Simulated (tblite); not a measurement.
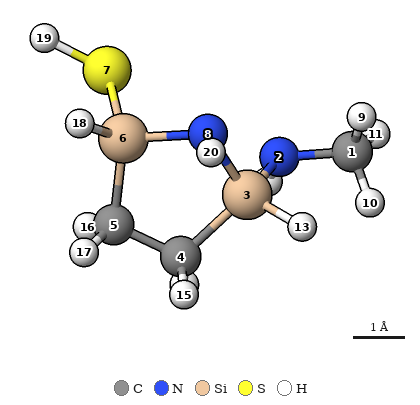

The starting structure (ball-and-stick view, seen at a tilt; atoms are numbered from 1 in the order of the input).

## Geometry relaxation of C$_{3}$H$_{12}$N$_{2}$SSi$_{2}$ (part 1 of 3)

- system: C$_{3}$H$_{12}$N$_{2}$SSi$_{2}$
- method: GFN2-xTB geometry optimisation, gas phase (tblite 0.8.0)

**Input**
```
{"job": {"kind": "relax", "xc": "GFN2-xTB", "basis": "xTB"}, "charge": 0, "multiplicity": 1}
C      2.764800     1.305800    -0.238500
N      1.404300     1.008300    -0.727000
Si     0.795800    -0.269300     0.352300
C     -0.182100    -1.576000    -0.491900
C     -1.639700    -1.271700    -0.408000
Si    -1.904800     0.188200     0.684100
S     -2.354100     1.898200    -0.537300
N     -0.352600     0.403400     1.550100
H      2.700400     1.727000     0.793400
H      3.313900     0.342100    -0.229900
H      3.238000     2.005900    -0.950600
H      1.385200     0.770900    -1.723100
H      1.926400    -0.891300     1.056900
H      0.113900    -1.800100    -1.528100
H     -0.034600    -2.528200     0.086100
H     -2.031300    -1.112600    -1.420600
H     -2.168700    -2.131000     0.060600
H     -2.938700    -0.047700     1.707900
H     -3.730100     2.220200    -0.418300
H     -0.311200    -0.231400     2.379100
```

The first line tells a small driver script what to run in tblite; the rest is the geometry in Å.

Run on 1 CPU thread, shared host.

Run as:
```bash
OMP_NUM_THREADS=1 python <driver script> task.json out
```

**Log**
```
step      E/eV     max force
  0    -683.58123    2.352
  1    -683.89932    1.100
  2    -684.01794    0.605
  3    -684.07865    0.742
  4    -684.14741    0.711
  5    -684.21496    0.625
  6    -684.26859    0.586
  7    -684.32034    0.466
  8    -684.36917    0.543
  9    -684.41655    0.474
 10    -684.45767    0.415
 11    -684.48925    0.337
 12    -684.51421    0.346
 13    -684.53260    0.331
 14    -684.54690    0.256
 15    -684.55931    0.279
 16    -684.57086    0.372
 17    -684.57890    0.566
 18    -684.59732    0.304
 19    -684.61941    0.237
 20    -684.63741    0.408
 21    -684.64881    0.459
 22    -684.66643    0.539
 23    -684.68294    0.260
 24    -684.68480    0.971
 25    -684.70103    0.168
 26    -684.70563    0.138
 27    -684.71343    0.231
 28    -684.71648    0.187
 29    -684.72320    0.152
 30    -684.72639    0.158
 31    -684.73056    0.141
 32    -684.73475    0.143
 33    -684.73902    0.140
 34    -684.74201    0.144
 35    -684.74369    0.122
 36    -684.74499    0.087
 37    -684.74591    0.089
 38    -684.74719    0.120
 39    -684.74849    0.160
 40    -684.75037    0.151
 41    -684.75170    0.102
 42    -684.75261    0.098
 43    -684.75344    0.086
 44    -684.75458    0.116
 45    -684.75584    0.102
 46    -684.75698    0.112
 47    -684.75801    0.110
 48    -684.75929    0.124
 49    -684.76117    0.183
 50    -684.76358    0.177
 51    -684.76590    0.115
 52    -684.76789    0.122
 53    -684.77029    0.133
 54    -684.77369    0.206
 55    -684.77661    0.266
 56    -684.77926    0.316
 57    -684.78405    0.131
 58    -684.78730    0.121
 59    -684.79218    0.224
 60    -684.79684    0.219
 61    -684.80079    0.132
 62    -684.80370    0.106
 63    -684.80561    0.146
 64    -684.80845    0.169
 65    -684.81272    0.166
 66    -684.81784    0.147
 67    -684.82036    0.161
 68    -684.82291    0.136
 69    -684.82473    0.176
 70    -684.82734    0.191
 71    -684.83046    0.156
 72    -684.83223    0.104
 73    -684.83442    0.084
 74    -684.83695    0.130
 75    -684.83976    0.130
 76    -684.84220    0.149
 77    -684.84523    0.205
 78    -684.84864    0.142
 79    -684.85161    0.214
 80    -684.85446    0.130
 81    -684.85844    0.263
 82    -684.86396    0.255
 83    -684.86870    0.333
 84    -684.87634    0.209
 85    -684.88160    0.430
 86    -684.88821    0.227
 87    -684.89615    0.154
 88    -684.90032    0.128
 89    -684.90431    0.124
 90    -684.90691    0.179
 91    -684.90847    0.217
 92    -684.91082    0.099
 93    -684.91274    0.094
 94    -684.91418    0.061
 95    -684.91490    0.062
 96    -684.91557    0.090
 97    -684.91627    0.084
 98    -684.91706    0.055
 99    -684.91762    0.063
100    -684.91806    0.061
101    -684.91849    0.060
102    -684.91898    0.048
103    -684.91945    0.041
104    -684.91981    0.039
105    -684.92009    0.036
106    -684.92040    0.038
107    -684.92078    0.042
108    -684.92115    0.043
109    -684.92143    0.037
110    -684.92165    0.033
111    -684.92189    0.035
112    -684.92214    0.036
113    -684.92233    0.033
114    -684.92244    0.029
115    -684.92251    0.023
116    -684.92258    0.016
117    -684.92264    0.017
118    -684.92268    0.016
119    -684.92271    0.017
120    -684.92274    0.018
121    -684.92277    0.017
122    -684.92281    0.013
123    -684.92286    0.014
124    -684.92290    0.014
125    -684.92295    0.016
126    -684.92302    0.021
127    -684.92309    0.021
128    -684.92317    0.019
129    -684.92324    0.018
130    -684.92330    0.019
131    -684.92336    0.017
132    -684.92342    0.019
133    -684.92351    0.023
134    -684.92362    0.030
135    -684.92378    0.044
136    -684.92399    0.048
137    -684.92425    0.048
138    -684.92458    0.046
139    -684.92492    0.042
140    -684.92521    0.034
141    -684.92548    0.056
142    -684.92579    0.072
143    -684.92598    0.063
144    -684.92637    0.049
145    -684.92663    0.036
146    -684.92697    0.044
147    -684.92712    0.042
148    -684.92733    0.028
149    -684.92741    0.018
150    -684.92746    0.018
151    -684.92753    0.028
152    -684.92761    0.026
153    -684.92769    0.023
154    -684.92775    0.014
155    -684.92781    0.021
156    -684.92786    0.024
157    -684.92791    0.025
158    -684.92798    0.022
159    -684.92806    0.028
160    -684.92816    0.032
161    -684.92825    0.024
162    -684.92834    0.023
163    -684.92842    0.022
164    -684.92851    0.031
165    -684.92861    0.026
166    -684.92869    0.020
167    -684.92879    0.021
168    -684.92891    0.033
169    -684.92906    0.045
170    -684.92919    0.030
171    -684.92928    0.029
172    -684.92937    0.020
173    -684.92946    0.024
174    -684.92954    0.021
175    -684.92960    0.023
176    -684.92965    0.020
177    -684.92971    0.021
178    -684.92978    0.026
179    -684.92985    0.020
180    -684.92990    0.014
181    -684.92993    0.010
182    -684.92994    0.013
183    -684.92996    0.011
184    -684.92998    0.012
185    -684.93000    0.010
186    -684.93001    0.012
187    -684.93004    0.010
```

**Trajectory as extended XYZ (Å, eV, eV/Å), 24 of the 188 frames kept, from step=0 to step=187**
```
20
Properties=species:S:1:pos:R:3:forces:R:3 step=0 energy=-683.58123
C     2.7648    1.3058   -0.2385   -0.2020  -0.0400  -0.6650
N     1.4043    1.0083   -0.7270   -0.1220  -1.0500   1.1630
Si    0.7958   -0.2693    0.3523    0.7900   1.9700   0.2430
C    -0.1821   -1.5760   -0.4919    0.5430  -2.2540  -0.3940
C    -1.6397   -1.2717   -0.4080   -1.2920  -0.9490  -0.5710
Si   -1.9048    0.1882    0.6841   -0.2520   1.2380   1.7670
S    -2.3541    1.8982   -0.5373   -1.0350   0.6950  -0.1040
N    -0.3526    0.4034    1.5501   -0.2350  -1.5040  -0.5080
H     2.7004    1.7270    0.7934    0.0880  -0.3280  -1.0320
H     3.3139    0.3421   -0.2299    0.3320   0.8300   0.1900
H     3.2380    2.0059   -0.9506   -0.0890  -0.1990   0.5940
H     1.3852    0.7709   -1.7231    0.1760   0.2360   0.5420
H     1.9264   -0.8913    1.0569   -0.1260  -0.0450   0.1810
H     0.1139   -1.8001   -1.5281    0.0010   0.0230   0.3580
H    -0.0346   -2.5282    0.0861    0.2190   0.6060  -0.6020
H    -2.0313   -1.1126   -1.4206   -0.2160  -0.1760   0.2880
H    -2.1687   -2.1310    0.0606    0.0510   0.3680  -0.6620
H    -2.9387   -0.0477    1.7079    0.1160   0.1860  -0.1810
H    -3.7301    2.2202   -0.4183    1.4030  -0.6770   0.1870
H    -0.3112   -0.2314    2.3791   -0.1510   1.0690  -0.7950
20
Properties=species:S:1:pos:R:3:forces:R:3 step=8 energy=-684.36917
C     2.8121    1.3156   -0.2833   -0.0670   0.1310   0.0740
N     1.4584    0.9155   -0.6429    0.3930  -0.3180  -0.0840
Si    0.8158   -0.3360    0.3573   -0.0160   0.3650   0.1820
C    -0.2079   -1.6641   -0.5144    0.0810   0.0990  -0.0150
C    -1.7037   -1.3068   -0.4275   -0.0110  -0.1590  -0.1280
Si   -1.9875    0.2122    0.6957    0.2860  -0.1460   0.2680
S    -2.2923    1.9860   -0.5171   -0.3950  -0.1930   0.3180
N    -0.4159    0.3027    1.4263    0.0650  -0.0280  -0.0010
H     2.7325    1.7483    0.7121    0.2040   0.0570   0.0050
H     3.5143    0.4665   -0.2278   -0.1420   0.2460  -0.1240
H     3.2161    2.0690   -0.9650   -0.1940  -0.1410   0.0470
H     1.3467    0.8201   -1.6438   -0.0070   0.0360   0.0910
H     1.8955   -0.8991    1.1753   -0.0820  -0.0670   0.0870
H     0.1210   -1.8336   -1.5338   -0.1790   0.0170  -0.2120
H     0.0292   -2.5843    0.0160   -0.3640  -0.1740  -0.0040
H    -2.1172   -1.1269   -1.4131    0.0810   0.0830  -0.3140
H    -2.2654   -2.1550   -0.0558   -0.0940  -0.2470   0.1730
H    -3.0011    0.0522    1.7586    0.1620   0.1620  -0.3220
H    -3.6155    2.0455   -0.2959    0.3320   0.0020  -0.0870
H    -0.3398   -0.0170    2.3763   -0.0520   0.2760   0.0460
20
Properties=species:S:1:pos:R:3:forces:R:3 step=16 energy=-684.57086
C     2.8580    1.3513   -0.2944    0.0580   0.0540   0.0980
N     1.5884    0.7325   -0.6133    0.1430  -0.0190   0.0610
Si    0.8213   -0.4227    0.3947    0.1070   0.1820   0.0550
C    -0.2459   -1.6949   -0.5426    0.1060   0.0170   0.0110
C    -1.7418   -1.3489   -0.4674    0.0030   0.0360  -0.0290
Si   -1.9712    0.1364    0.7005   -0.0590   0.0820   0.0900
S    -2.2599    1.9609   -0.4044   -0.1880   0.1150  -0.1050
N    -0.4202    0.2427    1.4263   -0.1130  -0.1970  -0.2950
H     2.8219    1.8121    0.6901   -0.1160   0.0110   0.1100
H     3.6666    0.6165   -0.2709    0.0650  -0.0540  -0.0860
H     3.1189    2.1316   -1.0089   -0.1260  -0.0950  -0.0490
H     1.3311    0.8738   -1.5714   -0.1620  -0.0640  -0.1210
H     1.8265   -0.9445    1.3081    0.1130  -0.1750   0.0780
H     0.0530   -1.8268   -1.5785    0.0690   0.0380  -0.0750
H    -0.0861   -2.6563   -0.0632    0.0360  -0.1360   0.0320
H    -2.1161   -1.1382   -1.4663   -0.0460   0.1550  -0.0930
H    -2.3085   -2.2151   -0.1321   -0.0430  -0.0330   0.1150
H    -3.0223    0.1604    1.7052   -0.0580  -0.1690   0.0660
H    -3.5751    1.9488   -0.2328    0.0310   0.0930  -0.0980
H    -0.3439    0.2911    2.4182    0.1810   0.1600   0.2340
20
Properties=species:S:1:pos:R:3:forces:R:3 step=24 energy=-684.68480
C     2.8695    1.3527   -0.3031    0.0820   0.0000   0.0480
N     1.6821    0.5712   -0.5962    0.0640   0.1260  -0.1870
Si    0.8565   -0.5024    0.4612   -0.0560  -0.0290  -0.1040
C    -0.2364   -1.6979   -0.5495   -0.0580  -0.0160  -0.0230
C    -1.7320   -1.3216   -0.4848   -0.0040   0.1230   0.0870
Si   -1.9863    0.1302    0.7220   -0.0090   0.0010   0.1480
S    -2.3098    1.9810   -0.3908   -0.1700  -0.0440   0.1180
N    -0.4415    0.0850    1.4790    0.1780   0.5980   0.6580
H     2.8184    1.8137    0.6814   -0.1200   0.0360   0.1050
H     3.7732    0.7359   -0.3141   -0.0640  -0.1440  -0.0440
H     3.0109    2.1450   -1.0373   -0.1180  -0.0380   0.0060
H     1.2712    0.8451   -1.4797   -0.0310  -0.1770   0.2300
H     1.8261   -1.0800    1.3896    0.0190  -0.0080  -0.0440
H     0.0784   -1.7814   -1.5870    0.0570   0.0980  -0.0500
H    -0.1146   -2.6959   -0.1368    0.0360  -0.0620   0.0770
H    -2.1088   -1.0636   -1.4773    0.0670  -0.0470   0.0410
H    -2.3175   -2.1781   -0.1466    0.0240   0.0270  -0.0730
H    -3.0698    0.0712    1.7120    0.1590  -0.0260  -0.1180
H    -3.6386    1.9894   -0.2848    0.2020  -0.0230  -0.0250
H    -0.2361    0.6111    2.3397   -0.2560  -0.3960  -0.8490
20
Properties=species:S:1:pos:R:3:forces:R:3 step=33 energy=-684.73902
C     2.8551    1.3359   -0.2922   -0.0340   0.0260   0.0080
N     1.7174    0.4910   -0.5916   -0.0270  -0.0150  -0.0160
Si    0.8681   -0.5380    0.4833   -0.0130  -0.0250   0.0200
C    -0.2292   -1.7039   -0.5471   -0.0280   0.0290   0.0050
C    -1.7162   -1.3102   -0.4853   -0.0710   0.1050   0.0560
Si   -1.9743    0.1239    0.7363   -0.0660   0.0760   0.0020
S    -2.3109    2.0078   -0.3142   -0.0470  -0.0670   0.0820
N    -0.4146    0.1516    1.4519   -0.0730   0.0610   0.0270
H     2.7764    1.7970    0.6935   -0.0290  -0.0560   0.0500
H     3.7760    0.7477   -0.3223   -0.0040   0.0100   0.0200
H     2.9300    2.1361   -1.0247    0.0420  -0.0100  -0.0320
H     1.2188    0.7894   -1.4121   -0.0070   0.0450  -0.1110
H     1.8333   -1.1376    1.3963    0.0040  -0.0210   0.0470
H     0.0941   -1.7275   -1.5854    0.0640  -0.0410  -0.0160
H    -0.1135   -2.7160   -0.1675    0.0200  -0.0430  -0.0080
H    -2.0734   -1.0288   -1.4760    0.0260   0.0040  -0.0410
H    -2.3243   -2.1623   -0.1847    0.0180  -0.0400   0.0060
H    -3.0532    0.0179    1.7231    0.1250  -0.0130  -0.0620
H    -3.6340    1.9547   -0.2974    0.0170  -0.0140  -0.0210
H    -0.2309    0.7818    2.2131    0.0820  -0.0100  -0.0180
20
Properties=species:S:1:pos:R:3:forces:R:3 step=41 energy=-684.75170
C     2.8311    1.3229   -0.2849    0.0030   0.0020   0.0000
N     1.6995    0.4805   -0.6098    0.0380  -0.0230  -0.0540
Si    0.8672   -0.5426    0.4828    0.0180  -0.0030   0.0000
C    -0.2265   -1.7060   -0.5437    0.0140   0.0070  -0.0070
C    -1.7101   -1.2967   -0.4898    0.0110   0.0380   0.0100
Si   -1.9605    0.1380    0.7342   -0.0340  -0.0300   0.0450
S    -2.3309    2.0301   -0.2594   -0.0630   0.0540  -0.0110
N    -0.3965    0.1954    1.4341   -0.0100   0.0220   0.0990
H     2.7287    1.7582    0.7107    0.0070   0.0350  -0.0170
H     3.7543    0.7369   -0.3019   -0.0080  -0.0140   0.0110
H     2.9254    2.1270   -1.0114    0.0070   0.0190   0.0400
H     1.2104    0.7761   -1.4393    0.0400   0.0030  -0.0160
H     1.8189   -1.1479    1.4070    0.0230   0.0010   0.0210
H     0.1221   -1.7243   -1.5746   -0.0380  -0.0390  -0.0420
H    -0.1151   -2.7228   -0.1738   -0.0190  -0.0140   0.0230
H    -2.0533   -1.0141   -1.4857   -0.0010   0.0020  -0.0100
H    -2.3213   -2.1493   -0.1932   -0.0030   0.0220  -0.0070
H    -3.0112   -0.0164    1.7367    0.0170  -0.0030   0.0080
H    -3.6495    1.9270   -0.3206    0.0110  -0.0300  -0.0130
H    -0.1879    0.8385    2.1797   -0.0130  -0.0480  -0.0780
```

Timing: the GFN2-xTB geometry optimisation behind this (20 atoms in its input) took 3.4 s on one thread of Arm Neoverse N1, with a peak memory of 0.18 GiB. The machine was shared with other jobs, which can slow a run.
